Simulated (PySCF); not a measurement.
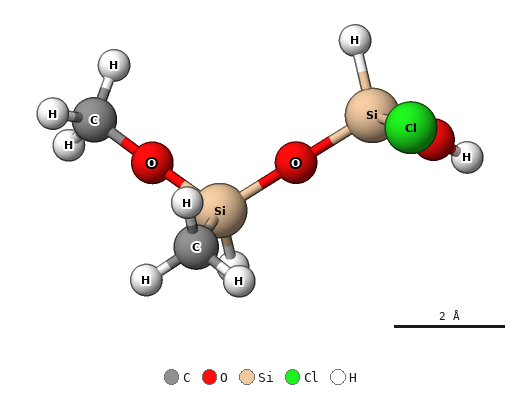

The input geometry (ball-and-stick view, seen at a tilt).

# NMR shielding calculation, with input and output: C2H9ClO3Si2

System: C2H9ClO3Si2, SMILES CO[Si@H](C)O[Si@H](O)Cl.
Method: GIAO B3LYP/def2-SVP NMR shielding, non-relativistic, gas phase (PySCF 2.14.0).

The geometry comes from this level: GFN1-xTB. Figures and captions count atoms from 1; the log counts them from 0 in places.

**Input file**
```
{"job": {"xc": "B3LYP", "basis": "def2-SVP", "kind": "nmr", "pop": false}, "charge": 0, "multiplicity": 1}
C      2.620159    -1.406000     0.590719
O      1.570831    -0.657252     0.038735
Si     0.352590     0.204472    -0.557563
C      0.766474     2.068122    -0.405792
O     -1.071149    -0.073226     0.237984
Si    -2.495542    -0.293530     1.046875
O     -3.580449    -1.069283     0.158964
Cl    -3.229962     1.503446     1.621867
H      3.115530    -1.996488    -0.189050
H      2.237102    -2.088860     1.357956
H      3.360931    -0.741257     1.050346
H      0.153915    -0.239569    -1.915716
H     -0.011712     2.719490    -0.814863
H      0.895477     2.372097     0.640043
H      1.695243     2.343044    -0.916370
H     -2.211186    -1.121467     2.183292
H     -4.175251    -1.511710    -0.427238
```

The first line tells a small driver script what to run in PySCF; the rest is the geometry in Å.

Hardware: 1 CPU thread, shared host.

Run as:
```bash
OMP_NUM_THREADS=1 python <driver script> task.json out
```

**What the program printed**
```
coarse grid: 15888 points
cycle   1  E = -1345.7130636783  dE =  9.521e-01  |g| = 1.246e+00  |ddm| = 4.124e+00
cycle   2  E = -1345.2612764996  dE =  4.518e-01  |g| = 1.970e+00  |ddm| = 2.696e+00
cycle   3  E = -1345.9986639538  dE = -7.374e-01  |g| = 1.553e-01  |ddm| = 1.859e+00
cycle   4  E = -1346.0032757008  dE = -4.612e-03  |g| = 6.973e-02  |ddm| = 2.136e-01
cycle   5  E = -1346.0043407188  dE = -1.065e-03  |g| = 1.991e-02  |ddm| = 6.938e-02
cycle   6  E = -1346.0044116792  dE = -7.096e-05  |g| = 5.958e-03  |ddm| = 1.974e-02
cycle   7  E = -1346.0044187982  dE = -7.119e-06  |g| = 1.275e-03  |ddm| = 5.531e-03
final grid: 139992 points
cycle   8  E = -1346.1893692096  dE = -2.578e-05  |g| = 6.308e-03  |ddm| = 1.871e-02
cycle   9  E = -1346.1893625978  dE =  6.612e-06  |g| = 8.515e-03  |ddm| = 1.212e-02
cycle  10  E = -1346.1893783796  dE = -1.578e-05  |g| = 9.626e-04  |ddm| = 6.981e-03
cycle  11  E = -1346.1893785778  dE = -1.982e-07  |g| = 1.527e-04  |ddm| = 1.106e-03
cycle  12  E = -1346.1893785825  dE = -4.623e-09  |g| = 5.056e-05  |ddm| = 1.740e-04
cycle  13  E = -1346.1893785831  dE = -6.416e-10  |g| = 1.246e-05  |ddm| = 6.092e-05
```

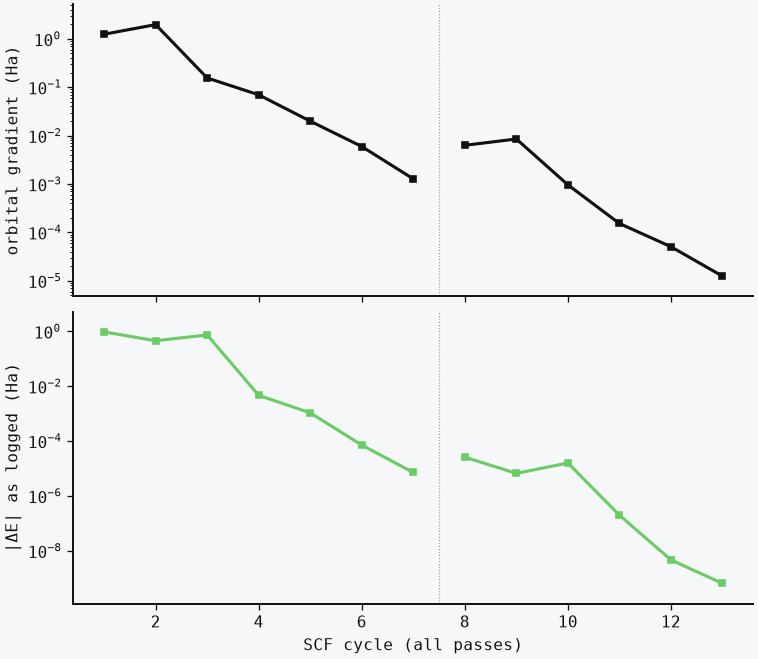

Convergence of the self-consistent field: orbital gradient and size of the energy change against the SCF cycle. The dotted line marks the change from a coarse to the final integration grid. The first 7 cycles use a coarse grid, the final grid takes over at cycle 8, and the field converges after 13 cycles in all.

```
converged SCF energy = -1346.1893785831

GIAO shielding tensors (ppm)
atom      isotropic    diamagn.    paramagn.     s11        s22        s33       span
  0 C      139.476     238.730     -99.254    114.420    115.173    188.836     74.416
  1 O      308.669     398.324     -89.655    255.404    303.634    366.968    111.564
  2 Si     468.039     883.876    -415.837    445.091    460.054    498.971     53.879
  3 C      187.860     248.400     -60.540    179.806    184.938    198.837     19.031
  4 O      218.771     396.220    -177.449    183.273    213.720    259.320     76.046
  5 Si     485.590     880.813    -395.223    471.267    481.118    504.385     33.118
  6 O      298.817     381.389     -82.572    280.175    305.114    311.162     30.987
  7 Cl     892.561    1147.394    -254.833    798.383    824.289   1055.010    256.627
  8 H       27.650      27.702      -0.052     23.436     25.298     34.216     10.780
  9 H       27.627      29.527      -1.900     23.052     25.891     33.938     10.886
 10 H       27.651      28.351      -0.700     23.277     25.649     34.028     10.752
 11 H       27.029      33.129      -6.100     23.387     24.783     32.918      9.531
 12 H       31.673      31.165       0.509     27.383     30.368     37.270      9.887
 13 H       31.547      32.055      -0.508     28.453     29.754     36.436      7.983
 14 H       31.766      30.213       1.554     27.685     29.232     38.381     10.696
 15 H       27.068      30.914      -3.846     23.299     24.311     33.594     10.295
 16 H       27.807      30.962      -3.155     19.900     20.542     42.978     23.078
```

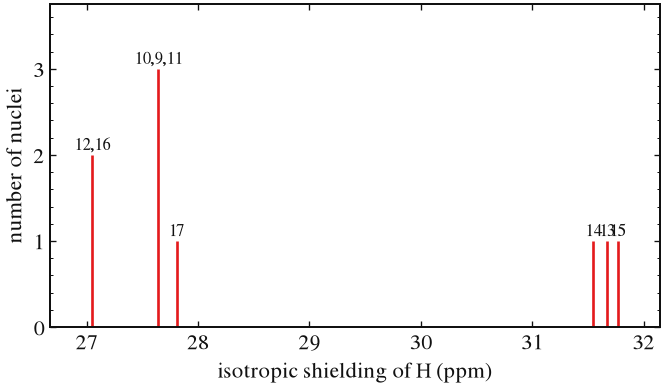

Isotropic shieldings of the hydrogen nuclei in this fixed geometry, labelled by atom number; shielding grows to the right, so chemical shift grows to the left. The least shielded is H12 (27.0 ppm), the most shielded H15 (31.8 ppm).

**Summary**

| quantity | value |
| --- | --- |
| outcome | converged |
| total energy | −1346.189379 hartree |
| HOMO | −7.35 eV |
| LUMO | 1.10 eV |
| dipole moment | 2.00 D |
| isotropic shielding, C | 139.5 to 187.9 ppm |
| isotropic shielding, O | 218.8 to 308.7 ppm |
| isotropic shielding, Si | 468.0 to 485.6 ppm |
| isotropic shielding, Cl | 892.6 ppm |
| isotropic shielding, H | 27.0 to 31.8 ppm |
| wall time | 17 s |
| peak memory | 0.83 GiB |

Hardware used: one thread of Arm Neoverse V2. The machine was shared with other jobs.
